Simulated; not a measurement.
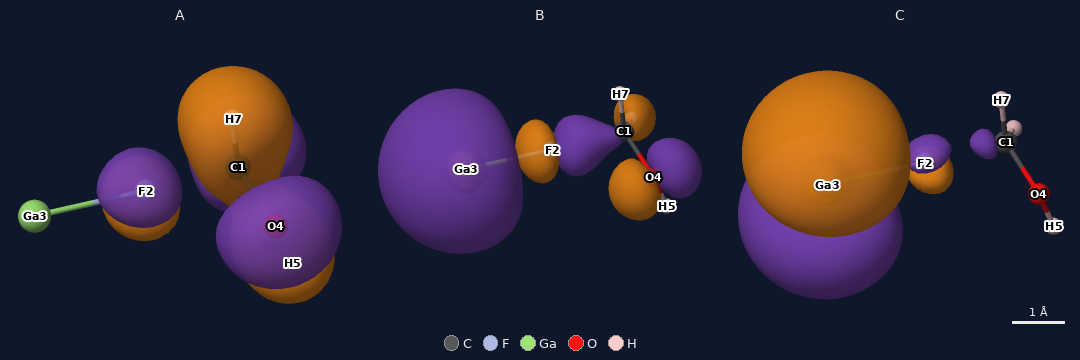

*CH3FGaO (charge +1). Three frontier orbitals at ±0.08 Å⁻³ᐟ² (orange and purple are the two phases), in no order.*

Geometry: r2SCAN-D4/def2-SVP.

All numbers below come from an electronic-structure code, isolated molecule in a Gaussian basis; Kohn-Sham density functional theory, functional PBE0.

The calculation's input:

```
crystal:
  periodic: [false, false, false]
  atoms:
    - {symbol: C, position_ang: [-0.432819, -0.248504, 1.277589]}
    - {symbol: F, position_ang: [1.122830, -0.459895, 0.827970]}
    - {symbol: Ga, position_ang: [3.022731, -0.123780, 0.233110]}
    - {symbol: O, position_ang: [-1.126871, 0.061005, 0.218215]}
    - {symbol: H, position_ang: [-1.444000, -0.723751, -0.260591]}
    - {symbol: H, position_ang: [-0.584255, -1.231456, 1.741778]}
    - {symbol: H, position_ang: [-0.298493, 0.598187, 1.957979]}
basis:
  gaussian:
    orbitals: def2-TZVPD
total_charge: 1
hamiltonian:
  xc: pbe0
output: {forces: true, orbitals: {seedname: orbitals}}
```

Run with:

```sh
dft run input.yaml --threads 2 --pin off --max-ram 4350MiB --events-out events.jsonl --progress --plain --runs-dir runs
```

**Order the three orbitals by energy and name them.**

A is the HOMO−1 (−15.24 eV). It lies mainly on O4 (about 35 %), C1 (about 25 %), H6 (about 10 %), F2 (about 10 %) and H7 (about 10 %). B is the HOMO (−13.72 eV). It lies mainly on Ga3 (about 80 %), F2 (about 10 %) and O4 (about 10 %). C is the LUMO (−6.38 eV). It lies mainly on Ga3 (about 95 %).

**What is the HOMO–LUMO gap?**

7.34 eV between the orbital energies.

Cost: the run behind this (7 atoms in its input) took 5.7 s of wall time on 2 threads of Intel Xeon Platinum 8259CL (Skylake/Cascade Lake). The host was shared, so the time is rough. The program was a development build.
